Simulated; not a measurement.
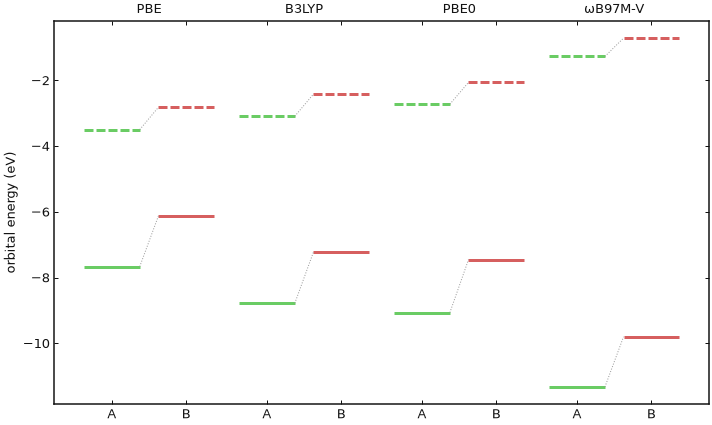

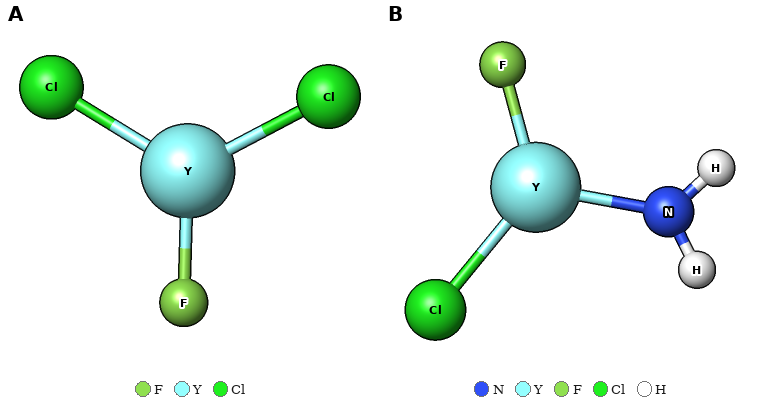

One change: A, YCl₂F (SMILES [F][Y]([Cl])[Cl]), becomes B, YNH₂ClF (SMILES [NH2][Y]([F])[Cl]). Cl on Y is replaced by NH₂. HOMO (solid) and LUMO (dashed) computed in def2-TZVPP at PBE0-D4/def2-TZVP geometries, both minima by their frequencies, gas phase.

What does the change do to HOMO and LUMO?

Answer. PBE: the HOMO rises by 1.53 eV, the LUMO rises by 0.68 eV, and the separation goes from 4.17 to 3.31 eV. B3LYP: the HOMO rises by 1.55 eV, the LUMO rises by 0.67 eV, and the separation goes from 5.69 to 4.81 eV. PBE0: the HOMO rises by 1.61 eV, the LUMO rises by 0.66 eV, and the separation goes from 6.34 to 5.39 eV. ωB97M-V: the HOMO rises by 1.53 eV, the LUMO rises by 0.56 eV, and the separation goes from 10.06 to 9.09 eV.

Do the functionals agree on the effect?

Answer. They agree on the direction for both levels; the HOMO shift lies between 1.53 and 1.61 eV and the LUMO shift between 0.56 and 0.68 eV, while the separations themselves differ by up to 5.9 eV between functionals.

Note: core potentials past krypton.
